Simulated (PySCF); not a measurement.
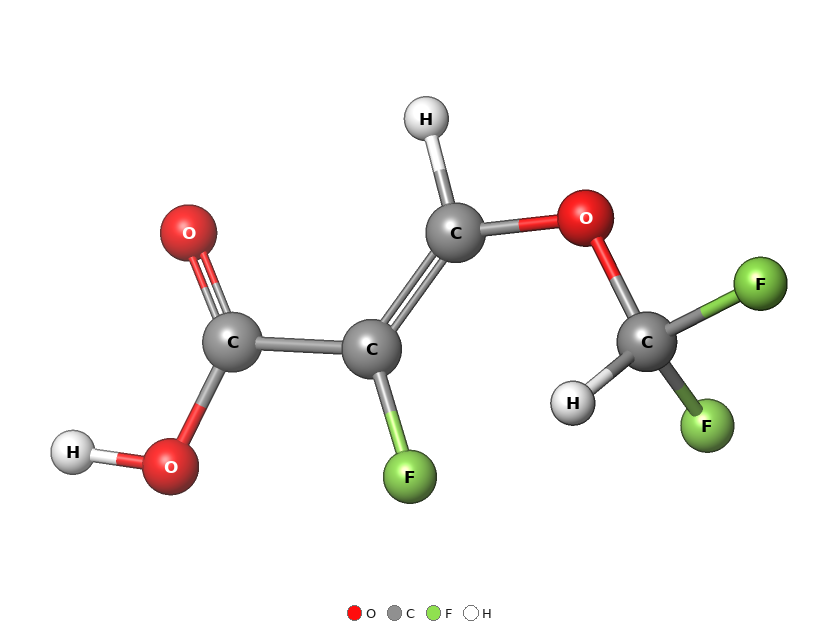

The picture shows a molecular structure as a ball-and-stick model.

Geometry: a frame of a GFN2-xTB molecular-dynamics simulation, not a minimum.

Which formula does it have?

C4H3F3O3, 13 atoms: 4 carbon, 3 hydrogen, 3 fluorine and 3 oxygen.

Name some functional groups or characteristic bonds that it holds.

Among them: ether, carboxylic acid, alkene, C–F bond.

Give a SMILES string for it.

O=C(O)/C(F)=C/OC(F)F

Count the bonded pairs by element.

4 C–O, 3 C–F, 2 C–C, 2 C–H, 1 O–H.

Run time: the PBE0/pcSseg-1 NMR shielding run behind this (13 atoms in its input) took 61 s (wall time) on one thread (processor not recorded).
